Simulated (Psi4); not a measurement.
# Run report: AlH₃F (charge −1), field calculation

- system: AlH₃F, charge −1, SMILES [H][Al-]([H])([H])[F]
- method: QCISD(T)/6-31G**, RHF, in an applied electric field (Psi4 1.11)

The geometry comes from this level: GFN2-xTB.

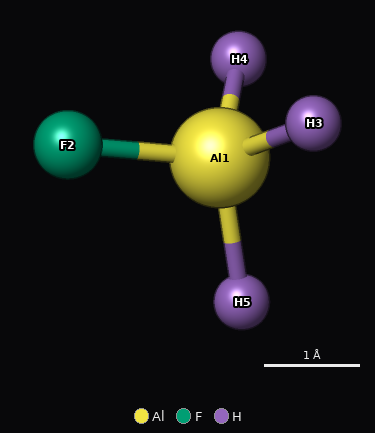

Fig. 1: The structure (ball-and-stick view, seen at a tilt; atoms are numbered from 1 in the order of the input). Sticks mark near contacts. Bond lengths as drawn: Al–F 1.70 Å and Al–H 1.61 Å.

## The input (run.py)
```python
import psi4

psi4.set_memory(1600000000)
psi4.set_num_threads(1)
psi4.set_output_file('run.log', False)

geom = psi4.geometry("""
-1 1
Al    -0.000570     0.000210    -0.037540
F      0.011440    -0.019350     1.657940
H      1.529880     0.011490    -0.550320
H     -0.774560     1.332620    -0.519830
H     -0.766190    -1.324970    -0.550240
units angstrom
symmetry c1
no_reorient
no_com
""")

options = {'basis': '6-31G**', 'scf_type': 'pk', 'perturb_h': True, 'perturb_with': 'dipole', 'perturb_dipole': [0.02, 0.0, 0.0]}
psi4.set_options(options)

e = psi4.energy('qcisd(t)')
print(f'total energy {e:.8f} hartree = {e * 27.211386:.5f} eV')
```

Hardware: 1 thread of AMD EPYC (Zen 3), 24 GiB of memory available, shared host.

Launched with:
```bash
python run.py
```

## The program's output
```
h
    h
    h

    -----------------------------------------------------------------------

    Memory:     1.5 GiB
    Threads:    1
                ecpint, einsums, f̶o̶r̶t̶e̶, gauxc, gcp, g̶d̶m̶a̶, geometric, g̶p̶u̶_̶d̶f̶c̶c̶,
                i̶n̶t̶e̶g̶r̶a̶t̶o̶r̶x̶x̶, i̶p̶i̶, libefp, m̶d̶i̶, m̶p̶2̶d̶, m̶r̶c̶c̶, ooo,
                o̶p̶e̶n̶f̶e̶r̶m̶i̶o̶n̶p̶s̶i̶4̶, pcmsolver, p̶s̶i̶4̶f̶o̶c̶k̶c̶i̶, p̶s̶i̶x̶a̶s̶,
                p̶y̶e̶i̶n̶s̶u̶m̶s̶, r̶e̶s̶p̶, s̶i̶m̶i̶n̶t̶, s̶n̶s̶m̶p̶2̶,
                v̶2̶r̶d̶m̶_̶c̶a̶s̶s̶c̶f̶

   => Loading Basis Set <=

    Name: 6-31G**
    Role: ORBITAL
    Keyword: BASIS

         ---------------------------------------------------------
                                   SCF
                              RHF Reference
                        1 Threads,   1525 MiB Core
         ---------------------------------------------------------

  ==> Geometry <==

    Molecular point group: c1
    Full point group: C1

    Geometry (in Angstrom), charge = -1, multiplicity = 1:

       Center              X                  Y                   Z               Mass
    ------------   -----------------  -----------------  -----------------  -----------------
         AL          -0.000570000000     0.000210000000    -0.037540000000    26.981538530000
         F            0.011440000000    -0.019350000000     1.657940000000    18.998403162730
         H            1.529880000000     0.011490000000    -0.550320000000     1.007825032230
         H           -0.774560000000     1.332620000000    -0.519830000000     1.007825032230
         H           -0.766190000000    -1.324970000000    -0.550240000000     1.007825032230

  Running in c1 symmetry.

  Rotational constants: A =      2.36938  B =      0.29727  C =      0.29725 [cm^-1]
  Rotational constants: A =  71032.29417  B =   8912.07437  C =   8911.39146 [MHz]
  Nuclear repulsion =   55.229153123188894

  Charge       = -1
  Multiplicity = 1
  Electrons    = 26
  Nalpha       = 13
  Nbeta        = 13

  ==> Algorithm <==

  SCF Algorithm Type is PK.
  DIIS enabled.
  MOM disabled.
  Fractional occupation disabled.
  Guess Type is SAD.
  Energy threshold   = 1.00e-08
  Density threshold  = 1.00e-08
  Integral threshold = 1.00e-12

  ==> Primary Basis <==

  Basis Set: 6-31G**
    Blend: 6-31G**
    Number of shells: 23
    Number of basis functions: 49
    Number of Cartesian functions: 49
    Spherical Harmonics?: false
    Max angular momentum: 2

  ==> Integral Setup <==

  Using in-core PK algorithm.
   Calculation information:
      Number of atoms:                   5
      Number of AO shells:              23
      Number of primitives:             57
      Number of atomic orbitals:        49
      Number of basis functions:        49

      Integral cutoff                 1.00e-12
      Number of threads:                 1

  Performing in-core PK
  Using 1501850 doubles for integral storage.
  We computed 37518 shell quartets total.
  Whereas there are 38226 unique shell quartets.

  ==> DiskJK: Disk-Based J/K Matrices <==

    J tasked:                  Yes
    K tasked:                  Yes
    wK tasked:                  No
    Memory [MiB]:             1144
    Schwarz Cutoff:          1E-12

  Perturbing V by 0.020000 mu(x).
  Minimum eigenvalue in the overlap matrix is 7.1953965717E-03.
  Reciprocal condition number of the overlap matrix is 1.4069629826E-03.
    Using symmetric orthogonalization.

  ==> Pre-Iterations <==

  SCF Guess: Superposition of Atomic Densities via on-the-fly atomic UHF (no occupation information).

   -------------------------
    Irrep   Nso     Nmo
   -------------------------
     A         49      49
   -------------------------
    Total      49      49
   -------------------------

  ==> Iterations <==

                        Total Energy        Delta E     RMS |[F,P]|

   @RHF iter SAD:  -342.08821760572681   -3.42088e+02   0.00000e+00
   @RHF iter   1:  -343.11714478872005   -1.02893e+00   7.57466e-03 ADIIS/DIIS
   @RHF iter   2:  -343.15490023680508   -3.77554e-02   4.76560e-03 ADIIS/DIIS
   @RHF iter   3:  -343.17033386921361   -1.54336e-02   2.94518e-04 ADIIS/DIIS
   @RHF iter   4:  -343.17051642275555   -1.82554e-04   5.54915e-05 DIIS
   @RHF iter   5:  -343.17052423972245   -7.81697e-06   9.21913e-06 DIIS
   @RHF iter   6:  -343.17052452694764   -2.87225e-07   2.00670e-06 DIIS
   @RHF iter   7:  -343.17052453856394   -1.16163e-08   2.90867e-07 DIIS
   @RHF iter   8:  -343.17052453882275   -2.58808e-10   5.56533e-08 DIIS
   @RHF iter   9:  -343.17052453883554   -1.27898e-11   8.64707e-09 DIIS
  Energy and wave function converged.

  ==> Post-Iterations <==

    Orbital Energies [Eh]
    ---------------------

    Doubly Occupied:

       1A    -58.210157     2A    -26.003322     3A     -4.633282
       4A     -2.948536     5A     -2.947855     6A     -2.947275
       7A     -1.281366     8A     -0.428716     9A     -0.374168
      10A     -0.373703    11A     -0.308725    12A     -0.201275
      13A     -0.173779

    Virtual:

      14A      0.305754    15A      0.335407    16A      0.335704
      17A      0.428512    18A      0.521577    19A      0.589645
      20A      0.591452    21A      0.675300    22A      0.925425
      23A      0.928434    24A      0.993247    25A      1.004980
      26A      1.211385    27A      1.466442    28A      1.562780
      29A      1.588911    30A      1.779430    31A      1.854669
      32A      1.855740    33A      2.154575    34A      2.395563
      35A      2.395651    36A      2.444096    37A      2.455677
      38A      2.548109    39A      2.567074    40A      2.682235
      41A      2.701727    42A      2.720830    43A      2.800881
      44A      2.808292    45A      2.984292    46A      3.208628
      47A      3.240679    48A      3.298179    49A      4.731609

    Final Occupation by Irrep:
              A
    DOCC [    13 ]
    NA   [    13 ]
    NB   [    13 ]

  @RHF Final Energy:  -343.17052453883554

   => Energetics <=

    Nuclear Repulsion Energy =             55.2291531231888939
    One-Electron Energy =                -595.1350383094639938
    Two-Electron Energy =                 196.7353606474395633
    Total Energy =                       -343.1705245388355365

Computation Completed

Properties will be evaluated at   0.000000,   0.000000,   0.000000 [a0]

Properties computed using the SCF density matrix

 Multipole Moments:

 ------------------------------------------------------------------------------------
     Multipole            Electronic (a.u.)      Nuclear  (a.u.)        Total (a.u.)
 ------------------------------------------------------------------------------------

 L = 1.  Multiply by 2.5417464519 to convert [e a0] to [Debye]
 Dipole X            :         -0.6789974            0.1600220           -0.5189754
 Dipole Y            :          0.2915237           -0.2877675            0.0037562
 Dipole Z            :        -24.6095664           24.2131553           -0.3964111
 Magnitude           :                                                    0.6530630

 ------------------------------------------------------------------------------------

	total time  =          0 seconds =       0.00 minutes
 MINTS: Wrapper to libmints.

   Calculation information:
      Number of threads:                 1
      Number of atoms:                   5
      Number of AO shells:              23
      Number of SO shells:              23
      Number of primitives:             57
      Number of atomic orbitals:        49
      Number of basis functions:        49

      Number of irreps:                  1
      Integral cutoff                 1.00e-12
      Number of functions per irrep: [  49 ]

 OEINTS: Overlap, kinetic, potential, dipole, and quadrupole integrals
         stored in file 35.

      Computing two-electron integrals...done
      Computed 714493 non-zero two-electron integrals.
        Stored in file 33.

        ==> Transform all two-electron integrals <==

	Presorting SO-basis two-electron integrals.
	Sorting File: SO Ints (nn|nn) nbuckets = 1
	Constructing frozen core operators
	Starting first half-transformation.
	Sorting half-transformed integrals.
	First half integral transformation complete.
	Starting second half-transformation.
	Two-electron integral transformation complete.

	total time  =          0 seconds =       0.00 minutes

        **********************************************************
        *                                                        *
        *                   CCSD Integral Sort                   *
        *                                                        *
        **********************************************************

        CC integral sort will use                     20.30 mb

        Number of (ab|cd) temporary files:                2
        Number of (ab|ci) temporary files:                3
        Starting temporary file number:                 270

        Initial sort........done.

        Sort (IJ|KL)........done.
        Sort (IJ|KA) 1/2....done.
        Sort (IJ|KA) 2/2....done.
        Sort (IA|JB)........done.
        Sort (IJ|AB)........done.
        Sort (IA|BC) 1/3....done.
        Sort (IA|BC) 2/3....done.
        Sort (IA|BC) 3/3....done.
        Sort (AB|CD) 1/2....done.
        Sort (AB|CD) 2/2....done.

	total time  =          0 seconds =       0.00 minutes

        *****************************************************
        *                                                   *
        *                       QCISD                       *
        *                                                   *
        *****************************************************

  ==> Input parameters <==

        Freeze core orbitals?                  no
        Use frozen natural orbitals?           no
        r_convergence:                  1.000e-07
        e_convergence:                  1.000e-06
        Number of DIIS vectors:                 8
        Number of frozen core orbitals:         0
        Number of active occupied orbitals:    13
        Number of active virtual orbitals:     36
        Number of frozen virtual orbitals:      0

  ==> Memory <==

        available memory =                           1525.88 mb
        minimum memory requirements for QCISD =         5.05 mb
        (T) algorithm:                                  4.03 mb (low-memory)
        memory requirements for QCISD(T) =              4.03 mb

  ==> Define tiling <==

        v(ab,cd) diagrams will be evaluated in   1 blocks.
        v(ab,ci) diagrams will be evaluated in   1 blocks over ov2.
        v(ab,ci) diagrams will be evaluated in   1 blocks over ov.

  Allocate cpu memory (     9.67 mb).....done.
  Initialize cpu memory..................done.

  ==> MP4(SDQ) <==

        1st-order doubles amplitudes...............done.
        MP2 energy.................................done.
        MP3 energy.................................done.
        2nd-order singles and doubles amplitudes...done.
        MP4(SD)....................................done.
        MP4(Q).....................................done.

  Begin singles and doubles quadratic ci iterations

   Iter  DIIS          Energy       d(Energy)          |d(T)|     time
      0   0 1   -0.2896250061   -0.2896250061    0.0173174765        0
      1   1 1   -0.2903495198   -0.0007245137    0.0081353456        0
      2   2 1   -0.2911916943   -0.0008421745    0.0032590280        0
      3   3 1   -0.2915434196   -0.0003517253    0.0017822032        1
      4   4 1   -0.2915033554    0.0000400642    0.0002869857        0
      5   5 1   -0.2914954438    0.0000079116    0.0001112962        0
      6   6 1   -0.2914974207   -0.0000019769    0.0000285976        0
      7   7 1   -0.2914976011   -0.0000001805    0.0000110539        0
      8   8 1   -0.2914974323    0.0000001688    0.0000041606        0
      9   8 2   -0.2914974902   -0.0000000579    0.0000013962        0
     10   8 3   -0.2914974529    0.0000000373    0.0000005355        0
     11   8 4   -0.2914974609   -0.0000000081    0.0000002006        0
     12   8 5   -0.2914974614   -0.0000000005    0.0000000521        0

  QCISD iterations converged!

        T1 diagnostic:                         0.008736030179
        D1 diagnostic:                         0.025441563352

        OS MP2 correlation energy:            -0.210027785831
        SS MP2 correlation energy:            -0.061021164407
        MP2 correlation energy:               -0.271048950238
      * MP2 total energy:                   -343.441573489073

        OS MP2.5 correlation energy:          -0.218368456179
        SS MP2.5 correlation energy:          -0.058563535218
        MP2.5 correlation energy:             -0.276931991397
      * MP2.5 total energy:                 -343.447456530232

        OS MP3 correlation energy:            -0.226709126527
        SS MP3 correlation energy:            -0.056105906029
        MP3 correlation energy:               -0.282815032556
      * MP3 total energy:                   -343.453339571391

        OS MP4(SDQ) correlation energy:       -0.234133485492
        SS MP4(SDQ) correlation energy:       -0.054842998034
        MP4(SDQ) correlation energy:          -0.290442524545
      * MP4(SDQ) total energy:              -343.460967063380

        OS QCISD correlation energy:          -0.235830552624
        SS QCISD correlation energy:          -0.055666908751
        QCISD correlation energy:             -0.291497461375
      * QCISD total energy:                 -343.462022000211

  Total time for QCISD iterations:       0.72 s (user)
                                         0.30 s (system)
                                            1 s (total)

  Time per iteration:                    0.06 s (user)
                                         0.02 s (system)
                                         0.08 s (total)

	total time  =          1 seconds =       0.02 minutes

        ==> Resort (ov|vv) integrals for low-memory (T) computation <==

        *******************************************************
        *                                                     *
        *                     QCISD(T)                        *
        *                                                     *
        *******************************************************

        Using low-memory algorithm.

        num_threads:                      1
        available memory:        1525.88 mb
        memory requirements:        4.03 mb

        Number of abc combinations: 8436

        Computing (T) correction...

        % complete  total time
              10.0         0 s
              20.0         1 s
              30.0         1 s
              40.0         1 s
              50.0         1 s
              60.0         1 s
              70.0         1 s
              80.0         1 s
              90.0         1 s

        (T) energy                             -0.003359652514

        QCISD(T) correlation energy            -0.294857113889
      * QCISD(T) total energy                -343.465381652724

	total time  =          1 seconds =       0.02 minutes
```

## Standard output
```
total energy -343.46538165 hartree = -9346.16908 eV
```

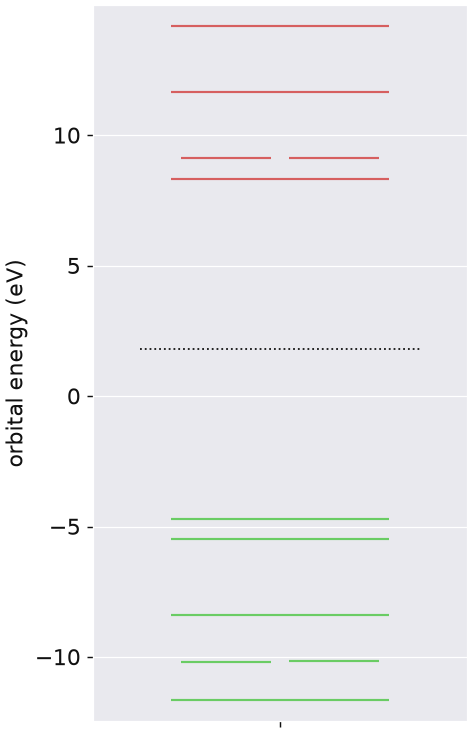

Fig. 2: Orbital energies near the frontier (SCF reference); the dotted line parts filled from empty levels, and levels within 0.02 eV of each other stand side by side. Highest filled −4.73 eV, lowest empty 8.32 eV, 13.05 eV apart.

## Summary

```json
{"quantity": "outcome", "value": "converged"}
{"quantity": "total energy", "value": "−343.465382 hartree"}
{"quantity": "SCF energy", "value": "−343.170525 hartree"}
{"quantity": "MP2 energy", "value": "−343.441573 hartree"}
{"quantity": "correlation energy", "value": "−0.294857 hartree"}
{"quantity": "basis functions", "value": "49"}
{"quantity": "T1 diagnostic", "value": "0.009"}
{"quantity": "HOMO of the SCF reference", "value": "−4.73 eV"}
{"quantity": "LUMO of the SCF reference", "value": "8.32 eV"}
{"quantity": "wall time", "value": "5.1 s"}
{"quantity": "peak memory", "value": "0.23 GiB"}
```
